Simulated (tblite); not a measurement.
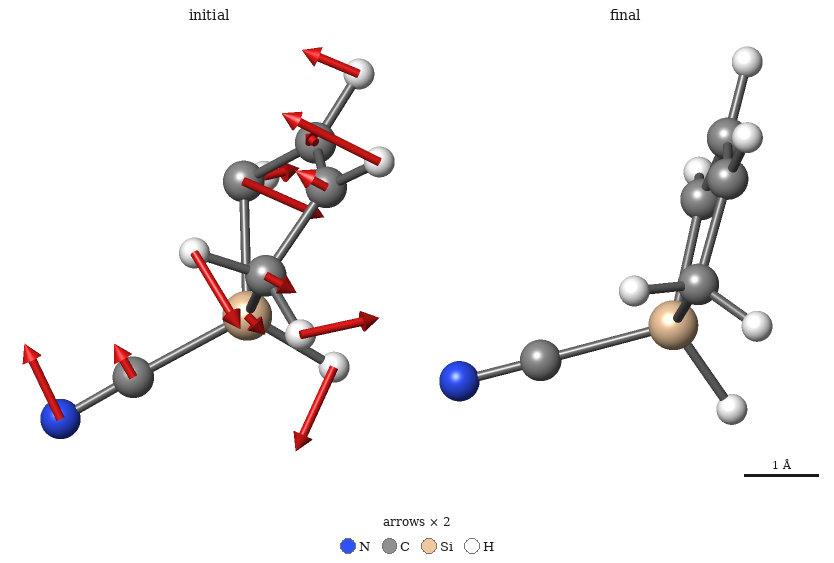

The structure of C5H6NSi (multiplicity 2) before (left) and after (right) a relaxation, at one scale. The red arrows give the displacements, magnified 2 times.

Style: ball-and-stick. Shown from a free direction.

Theory: tblite, GFN2-xTB geometry optimisation, gas phase. 

**What changed between the two?**

Over 69 geometry steps the energy falls by 27.9 kcal/mol. The largest move after the best rigid fit is that of an H atom, 0.76 Å. By element the largest moves are H 0.76 Å, C 0.62 Å, N 0.57 Å, Si 0.18 Å. Near-neighbour distances that change, for instance: C–Si 1.774 → 1.873 Å, C–C 1.276 → 1.371 Å, C–C 1.468 → 1.391 Å, C–H 1.131 → 1.081 Å. Bond angles that change, for instance: Si–C–H 108.0° → 128.9°, Si–C–C 98.9° → 109.9°, C–Si–H 115.3° → 106.7°.

Time and hardware: the GFN2-xTB geometry optimisation behind this (13 atoms in its input) needed 0.34 s of wall time on one thread of Arm Neoverse V2, with a peak memory of 0.18 GiB. The host was shared, so the time is rough.
